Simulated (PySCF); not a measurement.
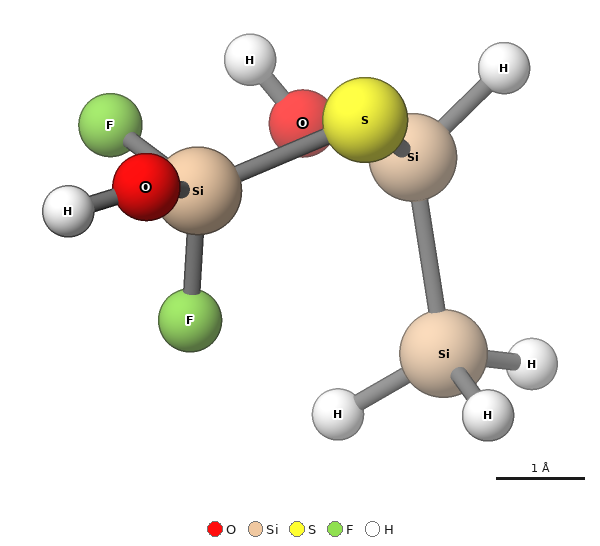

*The structure (ball-and-stick view, seen at a tilt).*

## Run report: Si3H6SO2F2, NMR shielding calculation

Si3H6SO2F2, computed with GIAO PBE0/pcSseg-1 NMR shielding, non-relativistic, gas phase (PySCF 2.14.0).

The geometry comes from this level: GFN2-xTB. Figures and captions count atoms from 1; the log counts them from 0 in places.

### Input file
```
{"job": {"xc": "PBE0", "basis": "pcSseg-1", "kind": "nmr", "pop": false}, "charge": 0, "multiplicity": 1}
O      0.818758    -1.627156     0.761116
Si     1.474707    -0.515650    -0.213515
Si     1.590503     1.381946     1.096657
S      0.172402    -0.288802    -1.990668
Si    -1.667959    -0.239129    -1.028013
O     -2.810645     0.074635    -2.097529
F     -2.002246    -1.603478    -0.244990
F     -1.737609     0.783356     0.204926
H      0.345504    -2.409011     0.480892
H      2.620062    -1.082188    -0.925386
H      1.424879     2.604293     0.302883
H      0.588921     1.405068     2.165599
H      2.915118     1.433081     1.726173
H     -3.733073     0.082563    -1.854512
```

The first line tells a small driver script what to run in PySCF; the rest is the geometry in Å.

Hardware: 1 CPU thread, shared host.

Command:
```bash
OMP_NUM_THREADS=1 python <driver script> task.json out
```

### Log
```
coarse grid: 14560 points
cycle   1  E = -1619.4468560440  dE =  9.160e-01  |g| = 1.168e+00  |ddm| = 3.576e+00
cycle   2  E = -1619.1763780511  dE =  2.705e-01  |g| = 1.721e+00  |ddm| = 2.052e+00
cycle   3  E = -1619.6724764690  dE = -4.961e-01  |g| = 1.363e-01  |ddm| = 1.414e+00
cycle   4  E = -1619.6759848643  dE = -3.508e-03  |g| = 6.122e-02  |ddm| = 1.886e-01
cycle   5  E = -1619.6766496936  dE = -6.648e-04  |g| = 1.045e-02  |ddm| = 5.256e-02
cycle   6  E = -1619.6766682066  dE = -1.851e-05  |g| = 4.373e-03  |ddm| = 1.313e-02
cycle   7  E = -1619.6766717902  dE = -3.584e-06  |g| = 7.234e-04  |ddm| = 4.534e-03
final grid: 125384 points
cycle   8  E = -1619.7535252890  dE = -2.666e-05  |g| = 8.244e-03  |ddm| = 1.880e-02
cycle   9  E = -1619.7535136985  dE =  1.159e-05  |g| = 1.159e-02  |ddm| = 1.369e-02
cycle  10  E = -1619.7535363849  dE = -2.269e-05  |g| = 8.310e-04  |ddm| = 7.965e-03
cycle  11  E = -1619.7535365036  dE = -1.186e-07  |g| = 1.746e-04  |ddm| = 8.973e-04
cycle  12  E = -1619.7535365108  dE = -7.290e-09  |g| = 4.691e-05  |ddm| = 2.649e-04
cycle  13  E = -1619.7535365114  dE = -5.348e-10  |g| = 1.727e-05  |ddm| = 6.432e-05
```

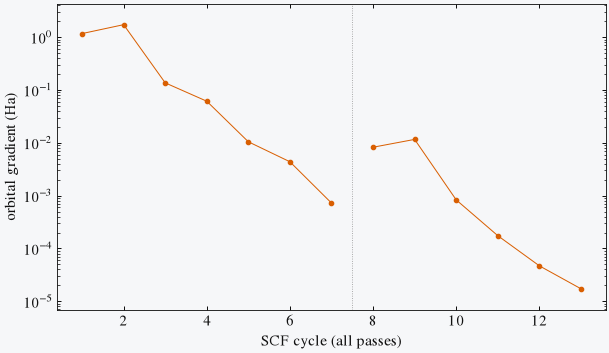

*Convergence of the self-consistent field: orbital gradient against the SCF cycle. The dotted line marks the change from a coarse to the final integration grid.*

The first 7 cycles use a coarse grid, the final grid takes over at cycle 8, and the field converges after 13 cycles in all.

```
converged SCF energy = -1619.7535365114

GIAO shielding tensors (ppm)
atom      isotropic    diamagn.    paramagn.     s11        s22        s33       span
  0 O      284.722     392.793    -108.070    232.646    288.818    332.704    100.057
  1 Si     347.846     880.133    -532.288    300.074    334.135    409.328    109.253
  2 Si     456.398     880.742    -424.345    430.064    461.857    477.273     47.209
  3 S      687.769    1062.010    -374.241    562.939    718.120    782.250    219.311
  4 Si     395.176     879.734    -484.558    360.168    366.411    458.949     98.780
  5 O      278.683     385.405    -106.722    244.239    261.871    329.940     85.701
  6 F      297.273     472.662    -175.390    251.559    262.721    377.538    125.979
  7 F      301.858     474.517    -172.659    252.495    269.867    383.211    130.716
  8 H       29.634      32.671      -3.037     21.711     26.145     41.047     19.335
  9 H       25.569      28.771      -3.201     21.793     23.446     31.468      9.675
 10 H       28.232      29.512      -1.280     24.522     27.096     33.078      8.556
 11 H       27.810      29.843      -2.033     24.285     26.949     32.196      7.911
 12 H       28.102      28.541      -0.439     24.601     25.444     34.261      9.659
 13 H       28.793      28.849      -0.056     20.391     21.815     44.174     23.783
```

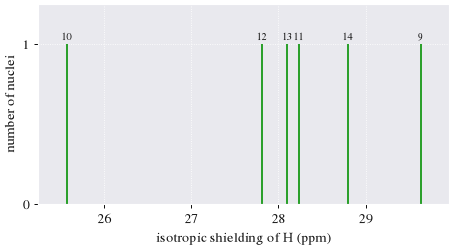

*Isotropic shieldings of the hydrogen nuclei in this fixed geometry, labelled by atom number; shielding grows to the right, so chemical shift grows to the left.*

The least shielded is H10 (25.6 ppm), the most shielded H9 (29.6 ppm).

### Summary

```json
{"quantity": "outcome", "value": "converged"}
{"quantity": "total energy", "value": "−1619.753537 hartree"}
{"quantity": "HOMO", "value": "−7.92 eV"}
{"quantity": "LUMO", "value": "−0.69 eV"}
{"quantity": "dipole moment", "value": "0.61 D"}
{"quantity": "isotropic shielding, O", "value": "278.7 to 284.7 ppm"}
{"quantity": "isotropic shielding, Si", "value": "347.8 to 456.4 ppm"}
{"quantity": "isotropic shielding, S", "value": "687.8 ppm"}
{"quantity": "isotropic shielding, F", "value": "297.3 to 301.9 ppm"}
{"quantity": "isotropic shielding, H", "value": "25.6 to 29.6 ppm"}
{"quantity": "wall time", "value": "26 s"}
{"quantity": "peak memory", "value": "0.81 GiB"}
```

Hardware: one thread of Arm Neoverse V1. The machine was shared with other jobs.
